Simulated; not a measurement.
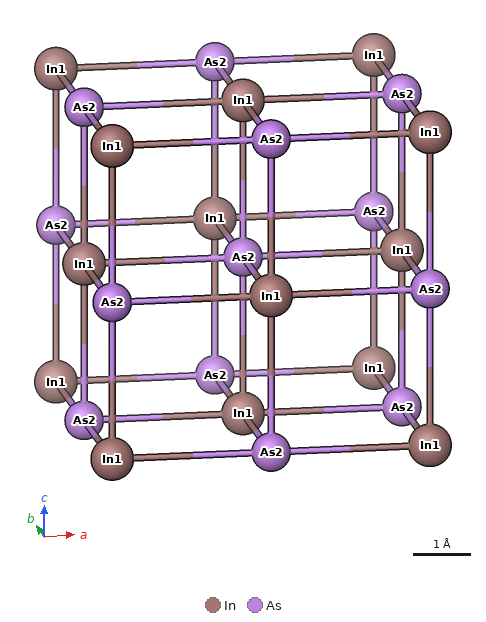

The structure as given in the input (ball-and-stick view of the cell 4 times as large as that of the calculation, set on its symmetry axes, seen slightly off an axis; atoms are numbered from 1 in the order of the input). Near neighbours in the crystal (not all of them lie inside the picture): In has 6 As at 2.84 Å; As has 6 In at 2.84 Å.

**Single-point calculation of InAs**

System: InAs (Fm-3m, 2 atoms in the cell).
Method: DFT, HSE06, plane waves, PAW.

The structure was built on a prototype by a generator. The geometry comes from this level: r2SCAN.

Input
```yaml
crystal:
  lattice:
    - [0.0, 2.8414336054, 2.8414336054]
    - [2.8414336054, 0.0, 2.8414336054]
    - [2.8414336054, 2.8414336054, 0.0]
  atoms:
    - { symbol: In, position: [0.0, 0.0, 0.0] }
    - { symbol: As, position: [0.5, 0.5, 0.5] }
kpoints:
  mp_grid: { grid: [4, 4, 4] }
hamiltonian:
  xc: hse06
scf:
  occupations: { method: fermi_dirac, width: 0.02 }
  n_extra_bands: 4
  exx: { q_mesh: [5, 5, 5] }
output:
  forces: true
  stress: true
  eigenvalues: true
```

Run on 4 CPU threads, shared host.

Run as:
```bash
dft run input.yaml --threads 4 --pin off --max-ram 3686MiB --backend cpu --events-out ev --progress --plain --runs-dir out
```

The program's output
```
Error: invalid value for `scf.exx.q_mesh`: must divide elementwise kpoints.mp_grid.grid
```

Outcome

```csv
quantity,value
outcome,refused by the program
space group (tolerance 0.01 Å),Fm-3m (225)
```

Some settings of this run were drawn to be unusual or wrong. The program refused the input: “invalid value for `scf.exx.q_mesh`: must divide elementwise kpoints.mp_grid.grid”

The run behind this (2 atoms in its input) lasted 0.57 s of wall time on 4 threads (processor not recorded). The program was a development build.
